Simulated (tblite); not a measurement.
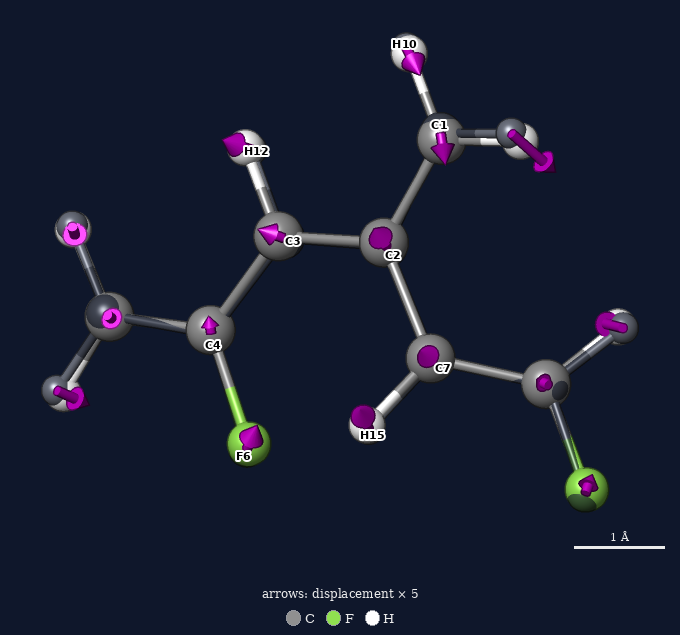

This is a relaxation of C7H7F2 (multiplicity 2). The starting structure is drawn faded, the final one solid; purple arrows show the displacements, magnified 5 times. The two geometries are superimposed by the best rigid fit.

The picture is a ball-and-stick view, seen at a tilt.

All numbers below come from GFN2-xTB geometry optimisation, gas phase in tblite. 

Atoms of which element are displaced furthest, and by how much?

Hydrogen: up to 0.17 Å, against 0.09 Å for carbon.

What did the optimiser do to the structure, and how much energy did it gain?

Over 79 geometry steps the energy falls by 25.2 kJ/mol. An H atom moves most after the best rigid fit: 0.17 Å. Largest moves by element: H 0.17 Å, C 0.09 Å, F 0.08 Å. Among the contacts that change: C–C 1.458 → 1.362 Å, C–C 1.362 → 1.414 Å, C–C 1.444 → 1.404 Å, C–C 1.453 → 1.468 Å. Bond angles that change, for instance: C–C–C 116.2° → 119.6°, C–C–C 123.2° → 125.4°.

Run time: the GFN2-xTB geometry optimisation behind this (16 atoms in its input) took 0.39 s (wall time) on one thread of Arm Neoverse V2, with a peak memory of 0.18 GiB. The host was shared, so the time is rough.
